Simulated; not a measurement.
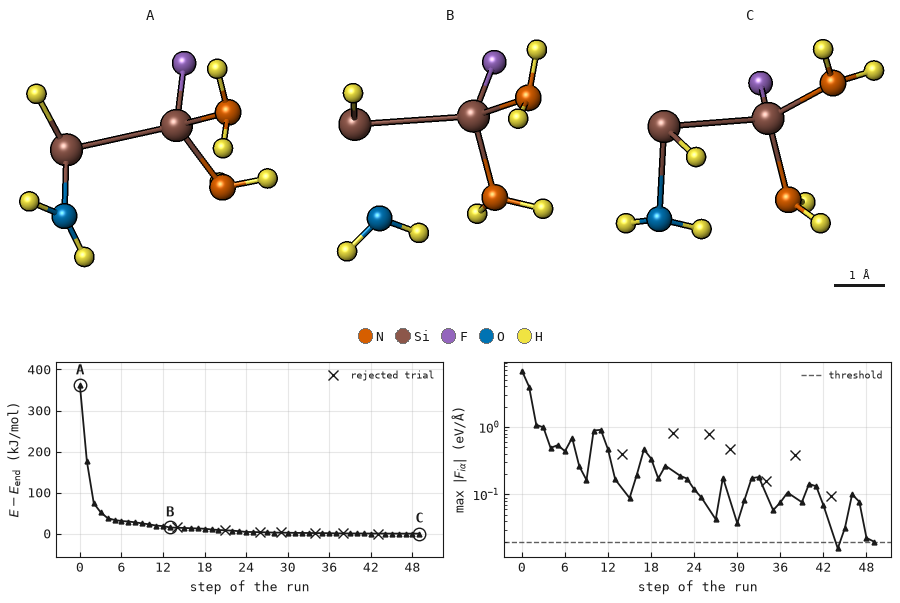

Frames of a relaxation of Si$_{2}$N$_{2}$H$_{7}$OF, marked on the history of the run. The picture is a ball-and-stick view, seen at a tilt.

The run prepares an end point of a later path (hydrogen shift) calculation, from a guessed geometry.

Method: RHF/cc-pVDZ. (no spin polarisation; force threshold 0.02 eV/Å; at most 50 steps)

What happens along the run?

Answer. The relaxation stopped without meeting its thresholds, so the last structure isn't shown to be converged. It used up its limit of 50 steps. After 42 accepted moves (49 points after the start) the energy has fallen by 361.1 kJ/mol. The largest force component goes from 6.9 to 0.02 eV/Å. The line search rejected the trial steps at points 14, 21, 26, 29, 34, 38, 43 of the run. The forces were under the threshold at step 44, but the run went on from there. An H atom moves most after the best rigid fit: 2.31 Å. By element the largest moves are H 2.31 Å, Si 1.12 Å, N 0.92 Å, O 0.89 Å, F 0.63 Å. Near-neighbour distances that change, for instance: O–Si 1.694 → 2.075 Å, N–Si 1.683 → 1.785 Å, N–Si 1.658 → 1.726 Å, H–N 1.062 → 1.003 Å. Bond angles that change, for instance: H–O–H 141.1° → 108.4°, Si–Si–O 109.7° → 84.6°, Si–Si–H 110.5° → 91.9°. Groups turn about N–Si by about 85°, N–Si by about 50°. Cost: 2.3 min on 2 threads of Arm Neoverse V1 (shared host), peak memory 0.3 GiB. From step 0 to 13: an H atom moves most (1.49 Å), energy −346.1 kJ/mol. From step 13 to 49: an H atom moves most (1.64 Å), energy −15.0 kJ/mol.

```json
{"step": "0", "E − E(0), kJ/mol": "0.00", "largest force component, eV/Å": "6.8507", "note": ""}
{"step": "1", "E − E(0), kJ/mol": "-184.49", "largest force component, eV/Å": "3.9650", "note": ""}
{"step": "2", "E − E(0), kJ/mol": "-287.22", "largest force component, eV/Å": "1.0831", "note": ""}
{"step": "3", "E − E(0), kJ/mol": "-309.29", "largest force component, eV/Å": "0.9847", "note": ""}
{"step": "4", "E − E(0), kJ/mol": "-323.37", "largest force component, eV/Å": "0.4901", "note": ""}
{"step": "5", "E − E(0), kJ/mol": "-327.84", "largest force component, eV/Å": "0.5392", "note": ""}
{"step": "6", "E − E(0), kJ/mol": "-330.42", "largest force component, eV/Å": "0.4378", "note": ""}
{"step": "7", "E − E(0), kJ/mol": "-331.61", "largest force component, eV/Å": "0.6896", "note": ""}
{"step": "8", "E − E(0), kJ/mol": "-333.57", "largest force component, eV/Å": "0.2606", "note": ""}
{"step": "9", "E − E(0), kJ/mol": "-336.28", "largest force component, eV/Å": "0.1641", "note": ""}
{"step": "10", "E − E(0), kJ/mol": "-338.44", "largest force component, eV/Å": "0.8877", "note": ""}
{"step": "12", "E − E(0), kJ/mol": "-342.64", "largest force component, eV/Å": "0.4647", "note": ""}
{"step": "14", "E − E(0), kJ/mol": "-345.99", "largest force component, eV/Å": "0.3968", "note": "rejected"}
{"step": "16", "E − E(0), kJ/mol": "-348.02", "largest force component, eV/Å": "0.1943", "note": ""}
{"step": "18", "E − E(0), kJ/mol": "-349.21", "largest force component, eV/Å": "0.3409", "note": ""}
{"step": "20", "E − E(0), kJ/mol": "-352.24", "largest force component, eV/Å": "0.2669", "note": ""}
{"step": "22", "E − E(0), kJ/mol": "-353.83", "largest force component, eV/Å": "0.1908", "note": ""}
{"step": "24", "E − E(0), kJ/mol": "-356.98", "largest force component, eV/Å": "0.1190", "note": ""}
{"step": "26", "E − E(0), kJ/mol": "-357.10", "largest force component, eV/Å": "0.7868", "note": "rejected"}
{"step": "28", "E − E(0), kJ/mol": "-358.56", "largest force component, eV/Å": "0.1781", "note": ""}
{"step": "31", "E − E(0), kJ/mol": "-359.24", "largest force component, eV/Å": "0.0824", "note": ""}
{"step": "33", "E − E(0), kJ/mol": "-359.59", "largest force component, eV/Å": "0.1811", "note": ""}
{"step": "35", "E − E(0), kJ/mol": "-359.90", "largest force component, eV/Å": "0.0585", "note": ""}
{"step": "37", "E − E(0), kJ/mol": "-360.43", "largest force component, eV/Å": "0.1066", "note": ""}
{"step": "39", "E − E(0), kJ/mol": "-360.66", "largest force component, eV/Å": "0.0768", "note": ""}
{"step": "41", "E − E(0), kJ/mol": "-360.80", "largest force component, eV/Å": "0.1321", "note": ""}
{"step": "43", "E − E(0), kJ/mol": "-360.90", "largest force component, eV/Å": "0.0936", "note": "rejected"}
{"step": "45", "E − E(0), kJ/mol": "-361.03", "largest force component, eV/Å": "0.0320", "note": ""}
{"step": "47", "E − E(0), kJ/mol": "-361.10", "largest force component, eV/Å": "0.0780", "note": ""}
{"step": "49", "E − E(0), kJ/mol": "-361.11", "largest force component, eV/Å": "0.0201", "note": ""}
```
